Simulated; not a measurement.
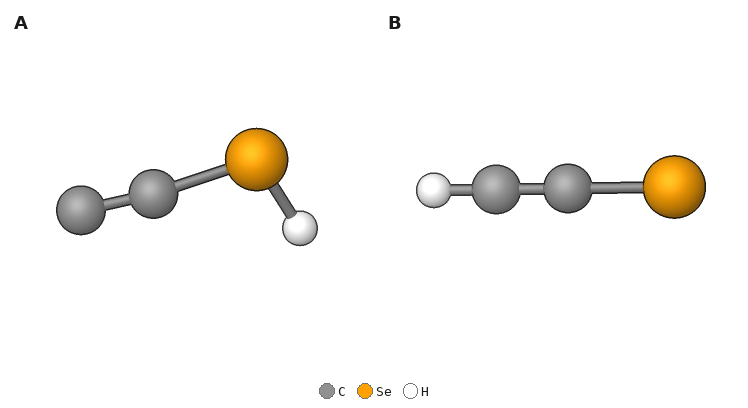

2 stationary structures of one formula. State: charge −1, singlet. Geometries: PBE0-D4/def2-TZVPD. Electronic energies: B3LYP-D4/def2-TZVPPD, without zero-point energy. No frequency run is at hand to confirm each as a minimum.

Which structure is the most stable?

B is lowest (C∞v); A lies 194.6 kJ/mol above it.

Give E(B) − E(A) in kJ/mol at these levels too: PBE0-D4/def2-TZVPPD; PBE0-D4/def2-TZVPD; RHF-CCSD(T) (frozen core)/def2-TZVPPD; ωB97M-V/def2-TZVPPD; B3LYP-D4/def2-TZVPPD; PBE-D4/def2-TZVPPD; r2SCAN-D4/def2-TZVPPD.

| level | E(B) − E(A) (kJ/mol) |
| --- | --- |
| PBE0-D4/def2-TZVPPD | −196.4 |
| PBE0-D4/def2-TZVPD | −196.3 |
| RHF-CCSD(T) (frozen core)/def2-TZVPPD | −182.2 |
| ωB97M-V/def2-TZVPPD | −188.2 |
| B3LYP-D4/def2-TZVPPD | −194.6 |
| PBE-D4/def2-TZVPPD | −191.6 |
| r2SCAN-D4/def2-TZVPPD | −194.8 |

Timing: 14 timed runs behind this (inputs of 4 atoms) took 1.7 to 30 s of wall time each (median 3.9 s), on 2 threads of Arm Neoverse V1. The hosts were shared, so the times are rough. The program was a development build.
